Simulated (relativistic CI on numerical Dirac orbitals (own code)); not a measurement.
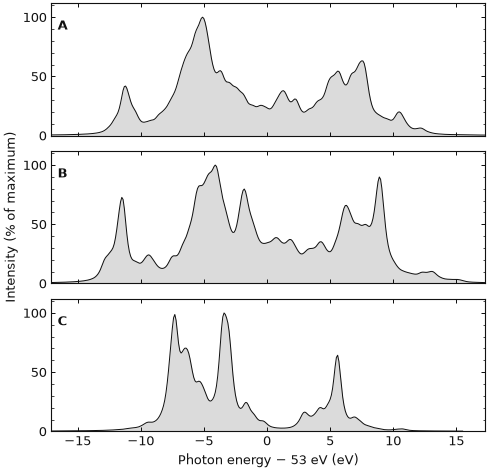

O₂,₃ X-ray absorption of Re⁴⁺, [Xe] 4f¹⁴ 5d³, in 3 environments. Multiplet model: relativistic Dirac–Coulomb–Breit theory, one configuration a step, Slater integrals scaled by 0.7, 10 K, Voigt broadening (Lorentzian 0.6 eV, Gaussian 0.3 eV full widths), computed with a radial Dirac CI code.

(1) a field of D3d symmetry with 10Dq = 36,200, Dσ = 530, Dτ = −300 cm⁻¹
(2) no crystal field (free ion)
(3) a field of D4h symmetry with 10Dq = 54,050, Ds = −310, Dt = 830 cm⁻¹

Question: Match the spectra to the environments.

Answer: A is (1), ground-state S = 1.46, maxima at 41.8 eV (42), 47.9 eV (100), 49.3 eV (55), 52.5 eV (26), 54.3 eV (38), 55.2 eV (31), 58.6 eV (54), 60.5 eV (63) and 63.5 eV (20); B is (3), ground-state S = 1.45, maxima at 41.5 eV (73), 43.6 eV (24), 48.9 eV (100), 51.2 eV (80), 53.7 eV (39), 54.8 eV (37), 57.3 eV (35), 59.3 eV (66), 60.8 eV (50), 61.9 eV (90) and 66.0 eV (10); C is (2), ground-state S = 1.38, maxima at 45.7 eV (99), 46.5 eV (70), 47.6 eV (42), 49.6 eV (100), 51.3 eV (24), 56.0 eV (16), 57.2 eV (20), 58.6 eV (64) and 59.9 eV (12) (heights in % of each maximum).

Caveat: free-ion energies, so absolute edge positions are off by a few eV from solids; core and valence shell share one n, so the strongest features autoionise and are far broader and can lie several eV off in experiment.
